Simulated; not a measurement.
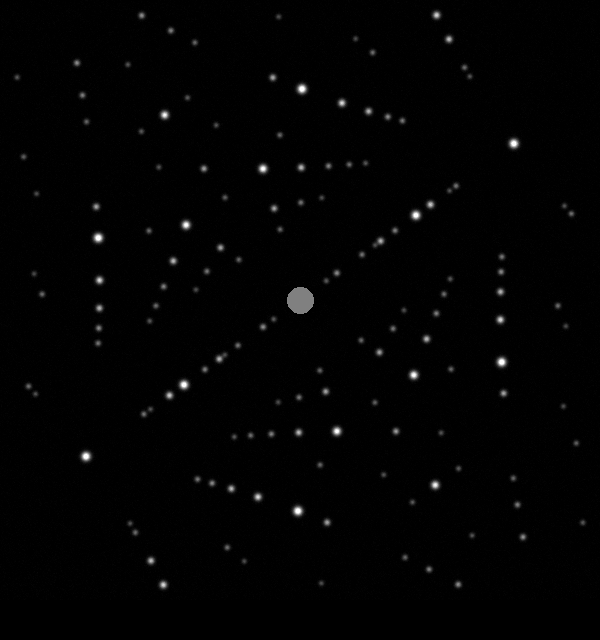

Simulated back-reflection Laue pattern (white X-rays, 0.45 to 2.2 Å, flat plate covering ±45° about the beam, kinematic intensities, seen from the source).

Which symmetry elements lie along the beam?

2mm: a twofold axis with two mirror lines.

The crystal is AcAs, space group Cmcm (No. 63), a = 4.68 Å, b = 12.37 Å, c = 4.61 Å. Structure: the input geometry of an electronic-structure calculation (not necessarily at equilibrium); the starting structure was generated, so it need not be a known form of this composition.

The direction [100] points towards the source.

Timing: the PBEsol single point behind this (4 atoms in its input) took 3.3 s on 4 threads of Arm Neoverse V2, with a peak memory of 0.87 GiB. The host was shared, and the program was a development build.
